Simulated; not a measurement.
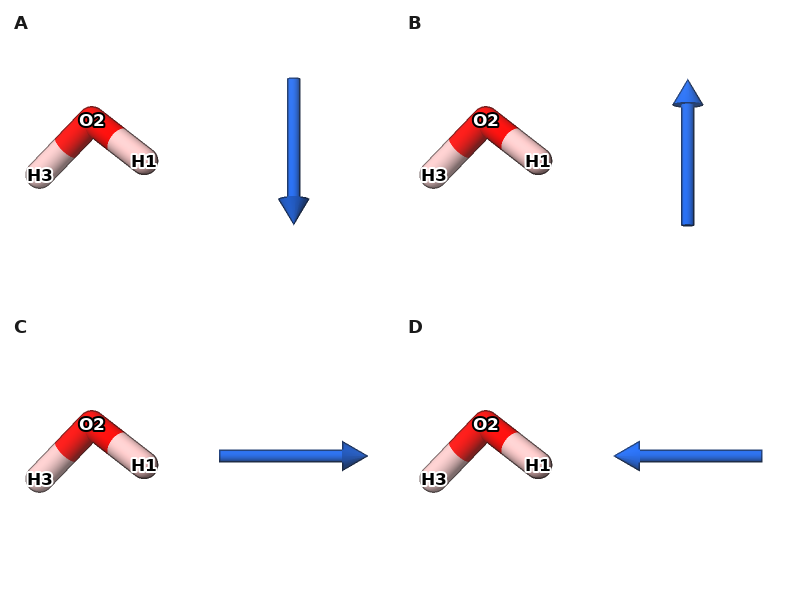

The same molecule four times, each with an arrow. Computed geometry: PBE0-D4/def2-TZVP optimisation. Method: RKS PBE0-D4/def2-TZVP.

Question: Which arrow points along the dipole moment, from the negative to the positive end?

Answer: A. The dipole moment is 2.07 D; it points from the side of O2 to the side of H1, H3 (the outermost atoms at the two ends).

Time and hardware: the PBE0-D4/def2-TZVP vibrational analysis behind this (3 atoms in its input) took 0.95 s (wall time) on 4 threads of AMD EPYC 7R13. The host was shared, and the program was a development build.
